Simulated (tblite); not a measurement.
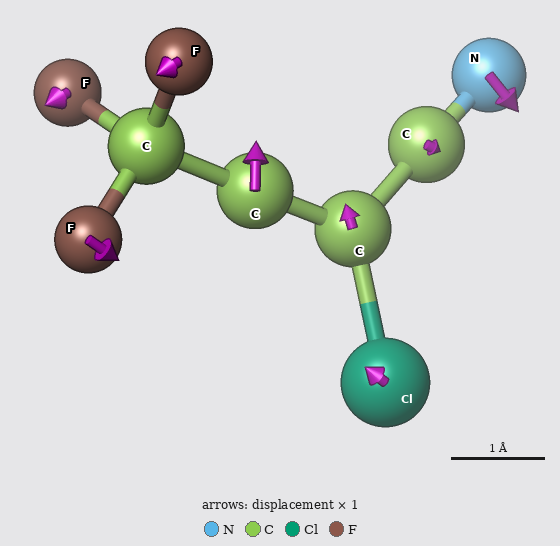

This is a relaxation of C₄NClF₃ (multiplicity 2). The starting structure is drawn; purple arrows show the displacements, at their true length. The two geometries are superimposed by the best rigid fit.

The picture is a ball-and-stick view, seen at a tilt.

Computed with tblite, GFN2-xTB geometry optimisation, gas phase. 

### Describe the change and its energy.

The energy falls by 0.284 eV in 42 geometry steps. A C atom moves most after the best rigid fit: 0.56 Å. By element the largest moves are C 0.56 Å, N 0.54 Å, F 0.45 Å, Cl 0.32 Å. Some distances before and after: C–Cl 1.699 → 1.785 Å, C–N 1.165 → 1.142 Å, C–C 1.447 → 1.464 Å, C–F 1.338 → 1.352 Å. Bond angles that change, for instance: C–C–C 178.9° → 145.5°, C–C–Cl 122.1° → 111.4°, Cl–C–C 117.6° → 124.4°. Cost: 0.26 s on 1 thread of Arm Neoverse V1, on a shared host.
